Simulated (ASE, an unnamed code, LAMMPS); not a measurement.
# Bare Al-Cu alloy nanowire along [110] (46 atoms): support functions against a reference, part 2 of 2

Wanted: errors and times of a linear-scaling basis for bare Al-Cu alloy nanowire along [110] (46 atoms). A setting counts as converged where the r.m.s. difference of forces stays under 1 % of the r.m.s. force.

unnamed code; Kohn-Sham DFT, PBE, PAW (set soft_2), plane waves.

The cell: 23 Cu and 23 Al. The cell is under 6 Å thick along one periodic direction. The host structure and its lattice constant were typed by rule, without a check against the phase diagram. Beside vacuum, support functions can miss their usual error bounds without a warning.

So far. Step 3 (Plane-wave single point): Forces differ by site in this geometry: Cu atoms with 7 neighbours bear 0.58 eV/Å on average, against 0.24 eV/Å for those with 12. Within 0.4 eV of the Fermi level the largest share is Al p (54 % of the projected weight).

**4. Structure statistics**

These statistics describe the geometry on which the runs were made.

Normalised to the volume that the atoms fill. Pair distribution functions g(r), in bins of 0.2 Å:

| r (Å) | total | Al-Al | Al-Cu | Cu-Cu |
| --- | --- | --- | --- | --- |
| 2.40 | 0.12 | 0.00 | 0.00 | 0.47 |
| 2.60 | 7.57 | 3.49 | 7.61 | 11.55 |
| 2.80 | 3.11 | 6.51 | 2.58 | 0.74 |
| 3.00 | 0.00 | 0.00 | 0.00 | 0.00 |
| 3.20 | 0.00 | 0.00 | 0.00 | 0.00 |
| 3.40 | 0.00 | 0.00 | 0.00 | 0.00 |
| 3.60 | 0.53 | 0.00 | 0.47 | 1.16 |
| 3.80 | 1.59 | 1.25 | 1.83 | 1.46 |
| 4.00 | 0.13 | 0.35 | 0.09 | 0.00 |
| 4.20 | 0.00 | 0.00 | 0.00 | 0.00 |
| 4.40 | 0.73 | 0.00 | 0.69 | 1.54 |
| 4.60 | 4.06 | 2.90 | 4.38 | 4.61 |
| 4.80 | 0.83 | 1.84 | 0.70 | 0.06 |
| 5.00 | 0.03 | 0.11 | 0.00 | 0.00 |
| 5.20 | 0.66 | 0.40 | 0.38 | 1.48 |
| 5.40 | 1.25 | 2.10 | 0.77 | 1.40 |
| 5.60 | 0.17 | 0.18 | 0.16 | 0.17 |
| 5.80 | 0.69 | 0.20 | 0.69 | 1.18 |
| 6.00 | 1.80 | 1.69 | 2.08 | 1.37 |
| 6.20 | 0.15 | 0.26 | 0.15 | 0.04 |
| 6.40 | 0.30 | 0.10 | 0.25 | 0.60 |
| 6.60 | 0.38 | 0.51 | 0.39 | 0.26 |
| 6.80 | 0.32 | 0.15 | 0.18 | 0.77 |
| 7.00 | 2.16 | 1.18 | 2.34 | 2.79 |
| 7.20 | 1.04 | 1.99 | 1.01 | 0.13 |
| 7.40 | 0.13 | 0.13 | 0.11 | 0.15 |
| 7.60 | 0.19 | 0.24 | 0.22 | 0.07 |
| 7.80 | 0.32 | 0.05 | 0.33 | 0.57 |

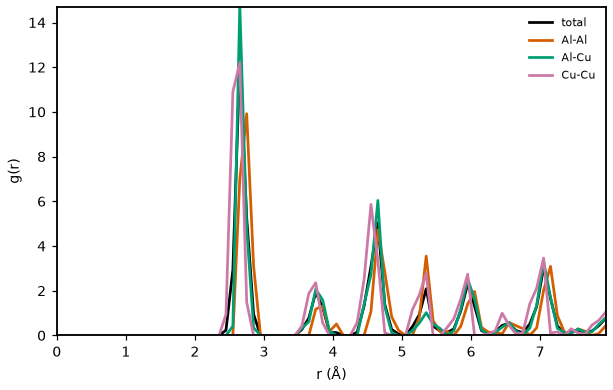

Pair distribution functions, with peaks cut at 14.

Neighbours by pair of elements; one cutoff, the widest of the pairs' first minima of g(r), serves all pairs of this metal:

| pair A-B | cutoff (Å) | bonds | mean length (Å) | spread (Å) | shortest (Å) | B about A | A about B |
| --- | --- | --- | --- | --- | --- | --- | --- |
| Al-Al | 3.18 | 54 | 2.73 | 0.056 | 2.65 | 4.70 | 4.70 |
| Al-Cu | 3.18 | 105 | 2.67 | 0.047 | 2.57 | 4.57 | 4.57 |
| Cu-Cu | 3.18 | 63 | 2.61 | 0.061 | 2.42 | 5.48 | 5.48 |

How many atoms have how many bonded neighbours:

| element | mean | 7 | 9 | 12 |
| --- | --- | --- | --- | --- |
| Al | 9.26 | 6 | 11 | 6 |
| Cu | 10.0 | 6 | 5 | 12 |

Bond length by coordination (bonds to H left out):

| element | coordination | atoms | mean bond length (Å) |
| --- | --- | --- | --- |
| Al | 7 | 6 | 2.7 |
| Al | 9 | 11 | 2.71 |
| Al | 12 | 6 | 2.69 |
| Cu | 7 | 6 | 2.61 |
| Cu | 9 | 5 | 2.63 |
| Cu | 12 | 12 | 2.65 |

By these cutoffs 48 % of Al atoms have 9 and 52 % of Cu atoms have 12 bonded neighbours.

A closer look about Cu5, which has 9 bonded neighbours where the commonest count for Cu is 12: 10 atoms, nearest first, numbered in the order of the input, with positions taken from that point.

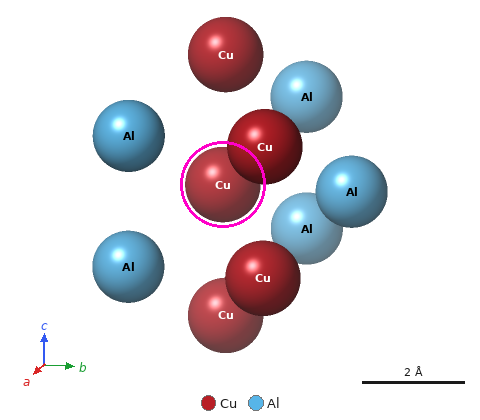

The atoms of the table, within 2.7 Å (arrows a, b, c point along x, y, z); some may hide others; the central atom is ringed.

| atom | x | y | z | distance (Å) | bonds | Fx | Fy | Fz (eV/Å) |
| --- | --- | --- | --- | --- | --- | --- | --- | --- |
| Cu5 | 0.00 | 0.00 | 0.00 | 0.00 | 9 | -0.25 | 0.07 | 0.00 |
| Cu23 | 1.77 | 1.30 | -1.35 | 2.58 | 12 | 0.11 | 0.19 | 0.09 |
| Cu25 | 1.76 | 1.33 | 1.35 | 2.59 | 12 | 0.07 | -0.12 | -0.10 |
| Al21 | 1.66 | -1.48 | 1.34 | 2.60 | 7 | -0.30 | 0.16 | -0.07 |
| Al19 | 1.67 | -1.49 | -1.34 | 2.61 | 7 | -0.32 | 0.21 | 0.06 |
| Al8 | -0.12 | 2.60 | 0.01 | 2.61 | 12 | 0.21 | 0.31 | 0.29 |
| Al7 | -1.98 | 1.18 | -1.35 | 2.67 | 9 | -0.23 | -0.20 | -0.09 |
| Al9 | -1.99 | 1.18 | 1.35 | 2.67 | 9 | -0.22 | -0.17 | 0.07 |
| Cu6 | 0.01 | 0.06 | 2.68 | 2.68 | 9 | -0.29 | -0.24 | 0.00 |
| Cu6 | 0.01 | 0.06 | -2.68 | 2.68 | 9 | -0.29 | -0.24 | 0.00 |

The column of bonds counts only the pairs Al-Al within 3.18 Å, Al-Cu within 3.18 Å, Cu-Cu within 3.18 Å; other neighbours, such as metal atoms beside each other in a compound, aren't counted, and periodic images can show an atom twice.

**5. Support functions medium**

The cell is solved in localised support functions.

This step: Kohn-Sham DFT, PBE, PAW (set soft_2), localised support functions (medium) (unnamed code).

input.yaml

```yaml
crystal:
  lattice:
    - [21.15, 0.0, 0.0]
    - [0.0, 20.45513, 0.0]
    - [0.0, 0.0, 5.3566]
  atoms:
    [... the 46 atom lines of step 3 ...]
kpoints:
  mp_grid: { grid: [1, 1, 4] }
hamiltonian:
  xc: pbe
scf:
  occupations: { method: fermi_dirac, width: 0.1 }
  eigensolver: { kind: { support_functions: { accuracy: medium } } }
  mixing: { beta: 0.2 }
  max_iter: 150
output:
  forces: true
```

Run with:

```
$ dft run input.yaml --threads 8 --pin off --max-ram 15872MiB --backend cpu --events-out ev --progress --plain --runs-dir out
```

Numbers of over 12 decimals in the logs are rounded to 6 here.

The program printed:

```text
Warning: scf.eigensolver.kind.support_functions: disabling space-group detection — the functions' gradient is summed over unrotated k-points, so no spatial operation reduces the k-mesh or symmetrises the density; time reversal is kept, so that k and −k are solved as one point where they differ and the mesh holds both, and exact exchange and, on two spinor components, a DFT+U term hold to it where the run has them: [...]
settings of this run that can trade accuracy for cost: scf.eigensolver.kind.support_functions [...]
[...]
Crystal: 46 atoms, lattice volume = 2317.404 Å³
Basis set: ecut = 420 eV, 45195 PW (Γ), exchange–correlation on 288×288×72 points (8 copies of the dense FFT grid, shifted against one another)
Bands: 304, of which v1, the nominal top of the filled ones, is band 253 counted from 1 (252 counted from 0)
Symmetry: 1 space group operations
k-points: 3 of 4 (time reversal used)
[...]
SCF iter   1: F=—  HF=-164752.482385 eV  |F-HF|=—  |Δ(HF+E_count)|=         —  Δρ=1.21e-1  dr2=3.16e2  ethr=1.00e-1
[...]
SCF iter  16: F=—  HF=-164732.801429 eV  |F-HF|=—  |Δ(HF+E_count)|=   3.76e-4  Δρ=5.65e-6  dr2=1.45e-6  ethr=1.18e-9  κ⁻¹=2.0e-4(r=7)
SCF iter  17: F=-164732.801432 eV  HF=-164732.801431 eV  |F-HF|=1.63e-6  |Δ(HF+E_count)|=   2.00e-6  Δρ=2.77e-6  dr2=3.47e-7  ethr=2.87e-10
SCF 1 converged in 17 iterations: F = -164732.808009 eV  dr2 = 3.47e-7
[...]
SCF converged after 17 iterations
Stability not checked: this state was not tested for a lower state beside it, because the mixer in use, unlike msr1, does not test its closes by its own steps (another_mixer; see scf.mixing.algorithm and scf.lower_state_search)
Free energy (F): -164732.808009 eV
[...]
Internal energy: -164732.238611 eV  (E = F + TS)
E sigma→0 (E₀):  -164732.523310 eV
Entropy (-TS):   -0.569399 eV (-12.378 meV/atom)
Fermi energy:    0.169065 eV
[...]
Σ components = -164732.808009   (vs F -164732.808009, Δ=0.00e0)
--- Forces (eV/Å), atoms counted from 1 ---
  atom   1  Cu     0.47491469    -0.32804371    -0.01463241
  atom   2  Cu     0.52096912    -0.34143881     0.01313312
  atom   3  Cu     0.50442633     0.38544544     0.00510206
  atom   4  Cu     0.53037267     0.35346248    -0.00516474
[...]
atom  46  Al     0.16106066    -0.15103507    -0.29886443
  max |Σ_I F_I| component: 1.32e-2 eV/Å
--- Band table (eV) ---
[...]
guard bands above this table: 42 of the run's 304 bands (output.publish_guard_bands: true publishes all)
[...]
```

Run time: 29 s. Hardware: 8 threads of AMD EPYC 9R45, shared host; peak memory 3.3 GiB; 3.8 min of CPU time.

The program notes that the band table was not solved further than the SCF left it and it switched symmetry off.

Keys that differ from the reference: support_functions.accuracy = "medium", scf.max_iter = 150 and scf.mixing.beta = 0.2.

Forces differ from the reference by 0.98 meV/Å r.m.s., 0.43 % of their size, within a tolerance of 1 %; the energy by -2.0 meV/atom.

**6. Cost against change**

Each row is set against the plane-wave reference (Kohn-Sham DFT, PBE, PAW (set soft_2), plane waves; r.m.s. force component 0.226 eV/Å). Energies are set beside the reference only for runs with its functional, potentials and electron count. Times are for 8 threads of AMD EPYC 9R45, shared host. The reference's time includes the DOS and grids, which some other runs skip.

| run | Δ force, r.m.s. (meV/Å) | share of r.m.s. force (%) | Δ energy (meV/atom) | cycles | time | host memory (GiB) |
| --- | --- | --- | --- | --- | --- | --- |
| reference | - | - | - | 12 | 26 s | 6.9 |
| support functions medium | 0.979 | 0.434 | -2.00 | 17 | 29 s | 3.3 |

**7. What came out**

```
free energy per atom        : -3581.1460 eV/atom
r.m.s. force component      : 0.2257 eV/Å
wall time of the 2 DFT runs : 56 s
```

In words: Against plane waves at 420 eV, the forces differ by 0.98 meV/Å (0.43 %) with support functions medium. Differences between support functions and plane waves include what basis error the plane-wave run still has.

19 levels are partly filled, by over 2 % (on the run's k-points), as in a metal. Forces differ by site in this geometry: Cu atoms with 7 neighbours bear 0.58 eV/Å on average, against 0.24 eV/Å for those with 12. Counting bonds as in the table, 48 % of Al atoms have 9 and 52 % of Cu atoms have 12 bonded neighbours.

Caveats: The geometry was minimised with a classical potential and isn't relaxed at this level: its force components are 0.23 eV/Å r.m.s.

[Logs are printed without paths, hosts, clocks, repeated set-up lines and the standing remarks that a program may print on its own settings, such as how far it seeks lower states.]

[Hosts, paths, dates, database ids (printed as entryN), source tags and the programs' standing remarks are cut or masked in the printed files.]
